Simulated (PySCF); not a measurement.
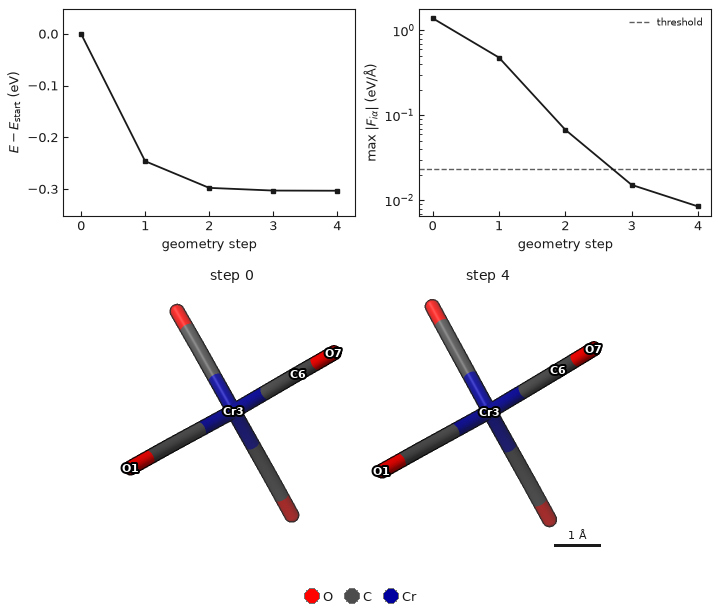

First and last geometry of a relaxation of CrC4O4 (charge +1, multiplicity 6), with the history of the run. The picture is a stick view, seen at a tilt.

The start comes from GFN2-xTB.

Level of theory: PySCF 2.14.0, density-fitted response routines, PBE0-D3(BJ)/def2-SVP geometry optimisation, gas phase. 

### What do the curves and the structures tell?

It converged. The atom that moves furthest after the best rigid fit is a C atom (0.16 Å). Largest moves by element: C 0.16 Å, O 0.15 Å, Cr 0.01 Å. Some distances before and after: C–Cr 2.018 → 2.163 Å, C–O 1.129 → 1.122 Å. Over 4 geometry steps the energy falls by 0.303 eV. The largest force component goes from 1.4 to 0.0085 eV/Å.

| step | E − E(0), eV | largest force component, eV/Å |
| --- | --- | --- |
| 0 | 0.0000 | 1.3966 |
| 1 | -0.2461 | 0.4805 |
| 2 | -0.2977 | 0.0679 |
| 3 | -0.3029 | 0.0152 |
| 4 | -0.3033 | 0.0085 |

Timing: the PBE0-D3(BJ)/def2-SVP geometry optimisation behind this (9 atoms in its input) took 88 s (wall time) on one thread (processor not recorded).
